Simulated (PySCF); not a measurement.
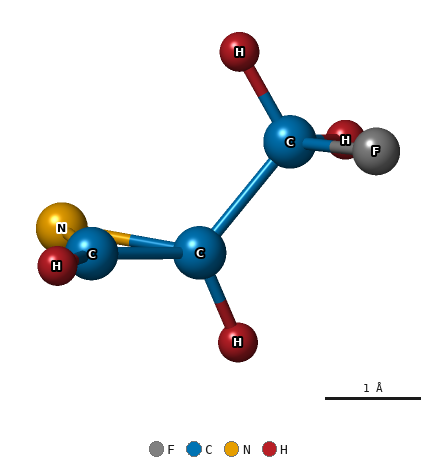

The structure (ball-and-stick view, seen at a tilt). Bond lengths as drawn: C–C 1.46 to 1.51 Å, C–F 1.38 Å, C–H 1.06 to 1.09 Å and C–N 1.25 to 1.50 Å.

## C3H4FN: excited-state calculation

System: C3H4FN.
Method: TDDFT KT2/def2-SVPD, vertical, IEF-PCM cyclohexane (non-equilibrium linear response), core orbitals frozen in the response (PySCF 2.14.0).

The geometry comes from this level: GFN2-xTB. It belongs to a series of runs on one base structure; here: solvent cyclohexane; KT2/def2-SVPD; 1 states; guess sap.

## Log
```
final grid: 77712 points
cycle   1  E = -268.7628459268  dE =  4.796e+00  |g| = 3.987e+00  |ddm| = 1.331e+02
cycle   2  E = -248.5230478337  dE =  2.024e+01  |g| = 8.528e+00  |ddm| = 1.323e+02
cycle   3  E = -273.6736749270  dE = -2.515e+01  |g| = 2.478e+00  |ddm| = 2.901e+01
cycle   4  E = -270.1605083681  dE =  3.513e+00  |g| = 4.126e+00  |ddm| = 6.392e+00
cycle   5  E = -275.1076235134  dE = -4.947e+00  |g| = 7.672e-01  |ddm| = 4.575e+00
cycle   6  E = -275.0979842178  dE =  9.639e-03  |g| = 8.271e-01  |ddm| = 1.784e+00
cycle   7  E = -275.2470039767  dE = -1.490e-01  |g| = 2.191e-01  |ddm| = 9.814e-01
cycle   8  E = -275.2559585393  dE = -8.955e-03  |g| = 1.070e-01  |ddm| = 3.415e-01
cycle   9  E = -275.2584872054  dE = -2.529e-03  |g| = 2.780e-02  |ddm| = 1.247e-01
cycle  10  E = -275.2586683641  dE = -1.812e-04  |g| = 6.422e-03  |ddm| = 5.476e-02
cycle  11  E = -275.2586788230  dE = -1.046e-05  |g| = 1.477e-03  |ddm| = 1.763e-02
cycle  12  E = -275.2586792441  dE = -4.211e-07  |g| = 5.422e-04  |ddm| = 2.541e-03
cycle  13  E = -275.2586793117  dE = -6.763e-08  |g| = 7.350e-05  |ddm| = 8.821e-04
cycle  14  E = -275.2586793130  dE = -1.355e-09  |g| = 1.298e-05  |ddm| = 1.715e-04
cycle  15  E = -275.2586793131  dE = -4.457e-11  |g| = 4.485e-06  |ddm| = 4.148e-05
converged SCF energy = -275.2586793131

Static polarisability (au): isotropic 46.682, principal 39.786 45.210 55.050

Singlet excitations
state   eV       nm        f      main configurations
  1   4.9453    250.7   0.00109   H->L 1.00

Triplet excitations (Tamm-Dancoff, eV): 4.2568 4.4373
```

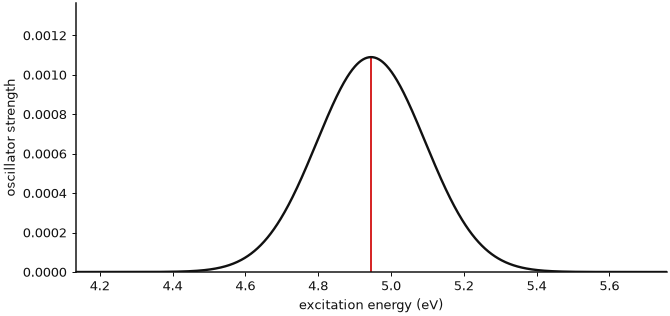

Computed excitations as sticks (degenerate states added up, dark ones marked on the axis), with a Gaussian envelope of 0.35 eV full width at half maximum, scaled to the tallest. Of the 1 states the lowest lies at 4.95 eV (f = 0.001); the strongest line is at 4.95 eV, or 251 nm (f = 0.001).

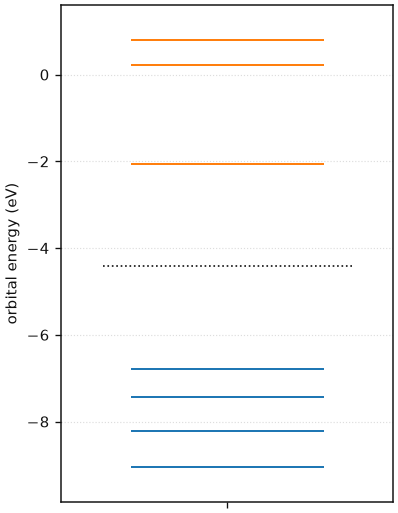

Orbital energies near the frontier; the dotted line parts filled from empty levels, and levels within 0.02 eV of each other stand side by side. Highest filled −6.78 eV, lowest empty −2.05 eV, 4.73 eV apart.

This output came from the following input.

## Input file
```
{"job": {"kind": "uv", "xc": "KT2", "basis": "def2-SVPD", "solvent": "cyclohexane", "nstates": 1, "ntriplets": 2, "tda": false, "scf": {"guess": "sap"}}, "charge": 0, "multiplicity": 1}
F     -1.349506     1.119926    -0.898081
C     -1.076469     0.152882     0.047096
C      0.260158    -0.485037    -0.231719
C      1.493966     0.169702     0.179373
N      1.163665    -0.777013     0.926462
H     -1.081136     0.652201     1.021609
H     -1.891038    -0.575678    -0.009295
H      0.283469    -1.183998    -1.060527
H      2.210453     0.933008    -0.000098
```

The first line tells a small driver script what to run in PySCF; the rest is the geometry in Å.

Launched with:
```bash
OMP_NUM_THREADS=1 python <driver script> task.json out
```

## Results in brief

```csv
quantity,value
outcome,converged
total energy,−275.258679 hartree
HOMO,−6.78 eV
LUMO,−2.05 eV
dipole moment,1.03 D
mean polarisability,46.68 a.u.
lowest singlet excitation,4.95 eV
hardware,"1 CPU thread, shared host"
wall time,6.7 s
peak memory,0.54 GiB
```

Settings chosen away from the usual ones: solvent cyclohexane; KT2/def2-SVPD; 1 states; guess sap.

Hardware used: one thread of AMD EPYC 7B13. The machine was shared with other jobs.
